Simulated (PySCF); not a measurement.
# SCS-MP2/6-311+G(d,p) run of AlHSClF (SMILES [F][Al]([SH])[Cl])

What is the vertical singlet–triplet gap of AlHSClF at SCS-MP2/6-311+G**? 

The calculation is run with PySCF 2.14.0.

## 1. Starting point

AlHSClF: 5 atoms, total charge 0, spin state singlet. SMILES: `[F][Al]([SH])[Cl]`. The coordinates come from a PBE0-D4/def2-TZVP relaxation. This is one conformer, not always the lowest.

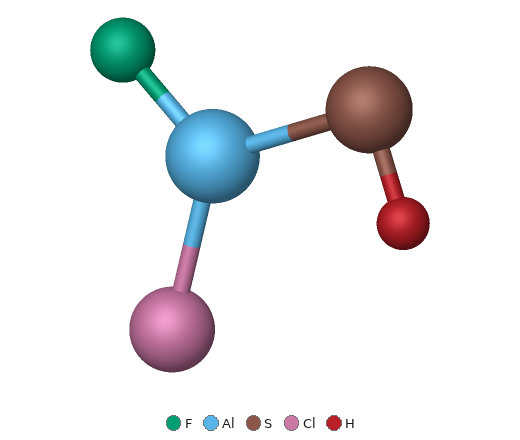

Viewed from a chosen angle; fluorine teal, aluminium blue, sulfur brown, chlorine pink, hydrogen red.

## 2. The energy at SCS-MP2/6-311+G(d,p)

The input, input.py:

```python
from pyscf import gto, mp

system = gto.M(
    atom='''
F   -1.074800  -1.532300   1.120000
Al  -0.434500  -0.368700   0.162600
S    1.608200   0.228100   0.503500
Cl  -1.607500   0.476200  -1.328000
H    1.558300   1.123100  -0.499600
''',
    basis='6-311+g**',
    verbose=4,
    max_memory=1860,
)

myscf = system.RHF()
myscf.conv_tol = 1e-10
myscf.kernel()
if not myscf.converged:
    myscf = myscf.newton().run(myscf.mo_coeff, myscf.mo_occ)

pt = mp.MP2(myscf, frozen=16).run()
e_tot = myscf.e_tot + 1.2 * pt.e_corr_os + pt.e_corr_ss / 3
print('E(%s) = %.9f' % ('SCS-MP2', e_tot))
```

Run with:

```
$ OMP_NUM_THREADS=1 python input.py
```

Standard output:

```text
PySCF version 2.14.0

[INPUT] num. atoms = 5
[INPUT] num. electrons = 56
[INPUT] charge = 0
[INPUT] spin (= nelec alpha-beta = 2S) = 0
[INPUT] symmetry False subgroup None
[INPUT] Mole.unit = angstrom
[INPUT] Symbol           X                Y                Z      unit          X                Y                Z       unit  Magmom
[INPUT]  1 F     -1.074800000000  -1.532300000000   1.120000000000 AA   -2.031077638683  -2.895627340671   2.116493259513 Bohr   0.0
[INPUT]  2 Al    -0.434500000000  -0.368700000000   0.162600000000 AA   -0.821086001124  -0.696742022127   0.307269467854 Bohr   0.0
[INPUT]  3 S      1.608200000000   0.228100000000   0.503500000000 AA    3.039057553526   0.431046529013   0.951477103719 Bohr   0.0
[INPUT]  4 Cl    -1.607500000000   0.476200000000  -1.328000000000 AA   -3.037734745238   0.899887580518  -2.509556293422 Bohr   0.0
[INPUT]  5 H      1.558300000000   1.123100000000  -0.499600000000 AA    2.944760219910   2.122351410499  -0.944107171833 Bohr   0.0

nuclear repulsion = 245.379343769557
number of shells = 56
number of NR pGTOs = 193
number of NR cGTOs = 118
basis = 6-311+g**
ecp = {}

******** <class 'pyscf.scf.hf.RHF'> ********
method = RHF
initial guess = minao
damping factor = 0
level_shift factor = 0
DIIS = <class 'pyscf.scf.diis.CDIIS'>
diis_start_cycle = 1
diis_space = 8
diis_damp = 0
SCF conv_tol = 1e-10
SCF conv_tol_grad = None
SCF max_cycles = 50
direct_scf = True
direct_scf_tol = 1e-13
Set gradient conv threshold to 1e-05
Initial guess from minao.
init E= -1199.24588240097
  HOMO = -0.336788905056926  LUMO = -0.0256113487912704  gap/eV = 8.46757
cycle= 1 E= -1199.13910571354  delta_E= 0.107  |g|= 0.582  |ddm|= 2.05
  HOMO = -0.427996362964358  LUMO = 0.015658959549008  gap/eV = 12.07248
cycle= 2 E= -1199.19872825214  delta_E= -0.0596  |g|= 0.373  |ddm|= 0.822
  HOMO = -0.416328882756852  LUMO = 0.0255874630132606  gap/eV = 12.02516
cycle= 3 E= -1199.21939834898  delta_E= -0.0207  |g|= 0.0433  |ddm|= 0.238
  HOMO = -0.411163613658287  LUMO = 0.0287872674181053  gap/eV = 11.97167
cycle= 4 E= -1199.22017925729  delta_E= -0.000781  |g|= 0.0142  |ddm|= 0.0834
  HOMO = -0.410421343239296  LUMO = 0.028328797775381  gap/eV = 11.93900
cycle= 5 E= -1199.22027914266  delta_E= -9.99e-05  |g|= 0.00359  |ddm|= 0.0311
  HOMO = -0.410571589768393  LUMO = 0.0282855469981724  gap/eV = 11.94191
cycle= 6 E= -1199.22028723929  delta_E= -8.1e-06  |g|= 0.000923  |ddm|= 0.0112
  HOMO = -0.410462042188303  LUMO = 0.0282677419910657  gap/eV = 11.93845
cycle= 7 E= -1199.22028792002  delta_E= -6.81e-07  |g|= 0.000261  |ddm|= 0.00363
  HOMO = -0.410459679756929  LUMO = 0.0282648382248938  gap/eV = 11.93830
cycle= 8 E= -1199.22028797864  delta_E= -5.86e-08  |g|= 5.48e-05  |ddm|= 0.00105
  HOMO = -0.410448192033088  LUMO = 0.0282660178015093  gap/eV = 11.93802
cycle= 9 E= -1199.22028798166  delta_E= -3.01e-09  |g|= 1.6e-05  |ddm|= 0.00021
  HOMO = -0.410447878937927  LUMO = 0.0282657971035893  gap/eV = 11.93801
cycle= 10 E= -1199.22028798192  delta_E= -2.58e-10  |g|= 3.9e-06  |ddm|= 6.67e-05
  HOMO = -0.410447271530555  LUMO = 0.0282658121184449  gap/eV = 11.93799
cycle= 11 E= -1199.22028798193  delta_E= -1.09e-11  |g|= 1.07e-06  |ddm|= 1.65e-05
  HOMO = -0.410447397027414  LUMO = 0.0282657952230116  gap/eV = 11.93799
Extra cycle  E= -1199.22028798193  delta_E= -4.55e-13  |g|= 4.59e-07  |ddm|= 3.13e-06
converged SCF energy = -1199.22028798193

******** <class 'pyscf.mp.mp2.RMP2'> ********
nocc = 12, nmo = 102
frozen orbitals 16
E(RMP2) = -1199.75372409362  E_corr = -0.533436111693467
E(SCS-RMP2) = -1199.73887097296  E_corr = -0.518582991036233
E_corr(same-spin) = -0.140238857302993
E_corr(oppo-spin) = -0.393197254390474
E(SCS-MP2) = -1199.738870973
```

Wall time 2.5 s (1 thread of Intel Xeon 6975P-C (Granite Rapids), shared host); peak memory 0.37 GiB.

## 3. The triplet

The input, mol.xyz:

```xyz
5

F     -1.074800    -1.532300     1.120000
Al    -0.434500    -0.368700     0.162600
S      1.608200     0.228100     0.503500
Cl    -1.607500     0.476200    -1.328000
H      1.558300     1.123100    -0.499600
```

The input, input.py:

```python
from pyscf import gto, mp

mol = gto.Mole()
mol.atom = 'mol.xyz'
mol.verbose = 4
mol.max_memory = 1860
mol.basis = '6-311+g**'
mol.spin = 2
mol.charge = 0
mol.build()

mf = mol.UHF()
mf.conv_tol = 1e-10
mf.kernel()
if not mf.converged:
    mf = mf.newton().run(mf.mo_coeff, mf.mo_occ)

pt = mp.MP2(mf, frozen=16).run()
etot = mf.e_tot + 1.2 * pt.e_corr_os + pt.e_corr_ss / 3
print('E = %.10f Eh' % etot)
```

Run with:

```
$ OMP_NUM_THREADS=1 python input.py
```

Standard output:

```text
PySCF version 2.14.0

[INPUT] num. atoms = 5
[INPUT] num. electrons = 56
[INPUT] charge = 0
[INPUT] spin (= nelec alpha-beta = 2S) = 2
[INPUT] symmetry False subgroup None
[INPUT] Mole.unit = angstrom
[INPUT] Symbol           X                Y                Z      unit          X                Y                Z       unit  Magmom
[INPUT]  1 F     -1.074800000000  -1.532300000000   1.120000000000 AA   -2.031077638683  -2.895627340671   2.116493259513 Bohr   0.0
[INPUT]  2 Al    -0.434500000000  -0.368700000000   0.162600000000 AA   -0.821086001124  -0.696742022127   0.307269467854 Bohr   0.0
[INPUT]  3 S      1.608200000000   0.228100000000   0.503500000000 AA    3.039057553526   0.431046529013   0.951477103719 Bohr   0.0
[INPUT]  4 Cl    -1.607500000000   0.476200000000  -1.328000000000 AA   -3.037734745238   0.899887580518  -2.509556293422 Bohr   0.0
[INPUT]  5 H      1.558300000000   1.123100000000  -0.499600000000 AA    2.944760219910   2.122351410499  -0.944107171833 Bohr   0.0

nuclear repulsion = 245.379343769557
number of shells = 56
number of NR pGTOs = 193
number of NR cGTOs = 118
basis = 6-311+g**
ecp = {}

******** <class 'pyscf.scf.uhf.UHF'> ********
method = UHF
initial guess = minao
damping factor = 0
level_shift factor = 0
DIIS = <class 'pyscf.scf.diis.CDIIS'>
diis_start_cycle = 1
diis_space = 8
diis_damp = 0
SCF conv_tol = 1e-10
SCF conv_tol_grad = None
SCF max_cycles = 50
direct_scf = True
direct_scf_tol = 1e-13
number electrons alpha = 29  beta = 27
Set gradient conv threshold to 1e-05
init E= -1199.24588240096
[... the frontier-level lines of each cycle are left out ...]


cycle= 1 E= -1198.88285645261  delta_E= 0.363  |g|= 0.475  |ddm|= 7.77


cycle= 2 E= -1198.98362688708  delta_E= -0.101  |g|= 0.322  |ddm|= 3.07
cycle= 3 E= -1199.01637748464  delta_E= -0.0328  |g|= 0.0456  |ddm|= 0.46
cycle= 4 E= -1199.01890705837  delta_E= -0.00253  |g|= 0.018  |ddm|= 0.467
cycle= 5 E= -1199.01950388619  delta_E= -0.000597  |g|= 0.00693  |ddm|= 0.242
cycle= 6 E= -1199.01965631687  delta_E= -0.000152  |g|= 0.00317  |ddm|= 0.168
cycle= 7 E= -1199.019699226  delta_E= -4.29e-05  |g|= 0.00158  |ddm|= 0.132
cycle= 8 E= -1199.01971244037  delta_E= -1.32e-05  |g|= 0.000754  |ddm|= 0.101
cycle= 9 E= -1199.01971592992  delta_E= -3.49e-06  |g|= 0.000331  |ddm|= 0.0605
cycle= 10 E= -1199.01971670212  delta_E= -7.72e-07  |g|= 0.000168  |ddm|= 0.0267
cycle= 11 E= -1199.01971696226  delta_E= -2.6e-07  |g|= 0.000111  |ddm|= 0.0127
cycle= 12 E= -1199.01971709863  delta_E= -1.36e-07  |g|= 8.75e-05  |ddm|= 0.00744
cycle= 13 E= -1199.01971724828  delta_E= -1.5e-07  |g|= 6.15e-05  |ddm|= 0.0109
cycle= 14 E= -1199.01971733202  delta_E= -8.37e-08  |g|= 4.62e-05  |ddm|= 0.00978
cycle= 15 E= -1199.01971735657  delta_E= -2.46e-08  |g|= 4.57e-05  |ddm|= 0.00303
cycle= 16 E= -1199.01971735957  delta_E= -3e-09  |g|= 4.61e-05  |ddm|= 0.000182
cycle= 17 E= -1199.01971731379  delta_E= 4.58e-08  |g|= 3.66e-05  |ddm|= 0.00301
cycle= 18 E= -1199.01971726833  delta_E= 4.55e-08  |g|= 1.83e-05  |ddm|= 0.00532
cycle= 19 E= -1199.01971725994  delta_E= 8.39e-09  |g|= 6.8e-06  |ddm|= 0.00298
cycle= 20 E= -1199.01971725966  delta_E= 2.81e-10  |g|= 2.6e-06  |ddm|= 0.000692
cycle= 21 E= -1199.01971725967  delta_E= -6.37e-12  |g|= 1.3e-06  |ddm|= 0.000126
Extra cycle  E= -1199.01971725967  delta_E= -2.73e-12  |g|= 8.86e-07  |ddm|= 2.48e-05
converged SCF energy = -1199.01971725967  <S^2> = 2.0138377  2S+1 = 3.009211

******** <class 'pyscf.mp.ump2.UMP2'> ********
nocc = (np.int64(13), np.int64(11)), nmo = (102, 102)
frozen orbitals 16
E(UMP2) = -1199.54370033201  E_corr = -0.523983072343442
E(SCS-UMP2) = -1199.52649952982  E_corr = -0.506782270153101
E_corr(same-spin) = -0.140766249991188
E_corr(oppo-spin) = -0.383216822352254
E = -1199.5264995298 Eh
```

Wall time 5.4 s (1 thread of Intel Xeon 6975P-C (Granite Rapids), shared host); peak memory 0.39 GiB.

## 4. Outcome

At SCS-MP2/6-311+G**, 16 core orbitals frozen:

| quantity | value |
| --- | --- |
| singlet: total energy | -1199.73887 Eh |
| singlet: dipole moment (Hartree–Fock density) | 1.52 D |
| singlet: HOMO energy (Hartree–Fock orbitals) | -11.17 eV |
| singlet: LUMO energy (Hartree–Fock orbitals) | 0.77 eV |
| singlet: HOMO–LUMO gap (Hartree–Fock orbitals) | 11.94 eV |
| singlet: correlation energy (16 core orbitals frozen) | -518.6 mEh |
| triplet: total energy | -1199.52650 Eh |
| triplet: dipole moment (Hartree–Fock density) | 5.49 D |
| triplet: HOMO energy (Hartree–Fock orbitals) (highest over α and β) | -4.64 eV |
| triplet: LUMO energy (Hartree–Fock orbitals) (lowest over α and β) | -3.06 eV |
| triplet: correlation energy (16 core orbitals frozen) | -506.8 mEh |
| triplet: ⟨S²⟩ of the reference determinant | 2.014 |
| vertical energy of the triplet above the singlet | 5.779 eV |

What this shows: At this shape the triplet lies 5.78 eV (558 kJ/mol) above the singlet.
